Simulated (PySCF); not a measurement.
# C6H7B2F: what the fields show

Input

```
{"job": {"kind": "nmr", "xc": "PBE0", "basis": "pcSseg-1"}, "charge": 0, "multiplicity": 1}
C     -3.669121     1.039895    -0.154545
B     -2.110946     0.902880    -0.261290
C     -1.461036    -0.542340    -0.274519
C     -0.023307    -0.574778    -0.260517
C      1.187070    -0.577441    -0.244372
C      2.538843    -0.598153    -0.240898
C      3.757038    -0.621696    -0.241256
B      5.255170    -0.652977    -0.226045
F      5.922131    -0.822132    -1.356479
H     -4.218031     0.102900    -0.209223
H     -3.923735     1.512690     0.794953
H     -4.063032     1.707164    -0.920098
H     -1.441276     1.861726    -0.322904
H     -1.813637    -1.069291    -1.169829
H     -1.835634    -1.122347     0.576787
H      5.891904    -0.537156     0.756925
```

Run with:

```sh
OMP_NUM_THREADS=1 python probes_run.py task.json out
```

Geometry: GFN2-xTB.

Theory: PBE0/pcSseg-1, SCF density, gas phase, non-relativistic (PySCF 2.14.0).

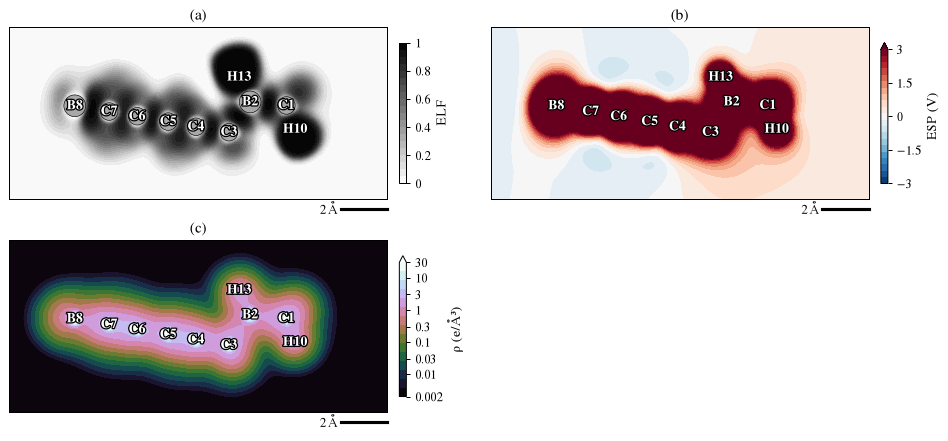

Figure 1. (a) electron localisation function; (b) molecular electrostatic potential; (c) total electron density on the plane of atoms B2, C3 and C4. Grey discs cover the atomic cores in the ELF map.

**What do the fields say about this system?**

The section cuts through C, B and H sites. C–C (1.21 Å): ρ is about 2.7 e/Å³ halfway; the ELF peaks at about 0.85 between the atoms: a short, multiple covalent bond. C–B (1.50 Å): the density is about 1.5 e/Å³ at the midpoint; the ELF peaks at about 1 between the atoms; a covalent bond. C–H (1.09 Å): the density is about 1.9 e/Å³ at the midpoint; the ELF climbs to about 1 towards the hydrogen, as it does in any bond to H: an ordinary covalent bond to hydrogen. C–C (1.35 Å): ρ is about 2.1 e/Å³ halfway; the ELF peaks at about 0.95 between the atoms: a covalent bond. C–B (1.57 Å): the density is about 1.4 e/Å³ at the midpoint; the ELF peaks at about 1 between the atoms (a covalent bond). In this plane, outside the dense part of the molecule, the potential is most negative (−0.6 V) near C7.

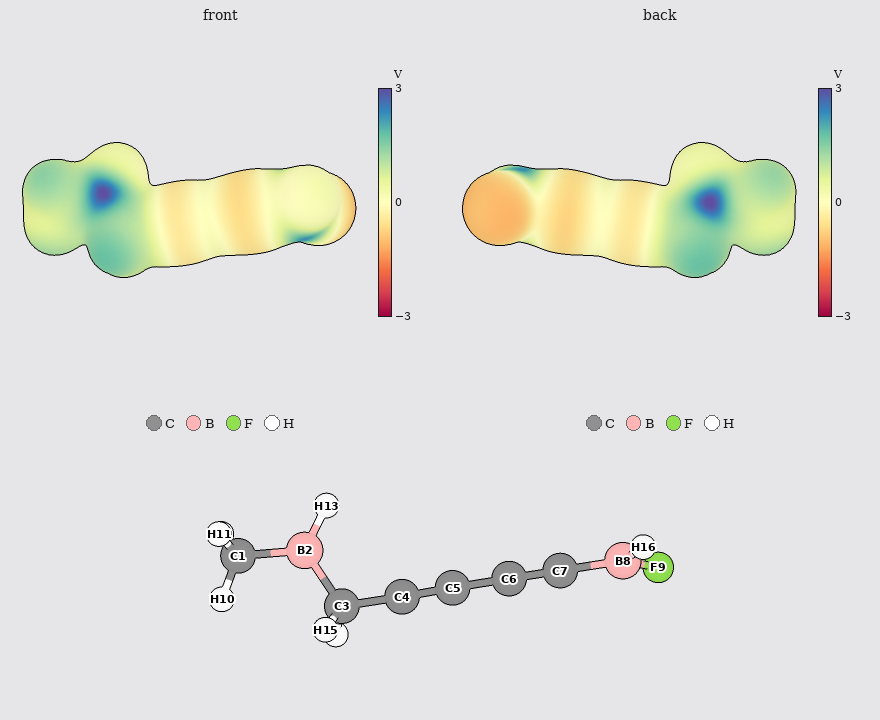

Figure 2. The electrostatic potential painted on the density surface at 0.004 e/bohr³, seen from the front and from behind; the colour scale runs from red (negative) to blue (positive). The bare structure is drawn below in the same view.

**Describe the electrostatic potential map.**

The most negative region (about −1.1 V, or −25 kcal/mol for a unit charge) lies over F9, the most positive (about +2.8 V, or +65 kcal/mol for a unit charge) over B2.

**How polar is the molecule by this calculation?**

Its dipole moment is 4.79 D.

The PBE0/pcSseg-1 NMR shielding run behind this (16 atoms in its input) took 69 s of wall time on one thread of AMD EPYC, with a peak memory of 0.89 GiB. The host was shared, so the time is rough.
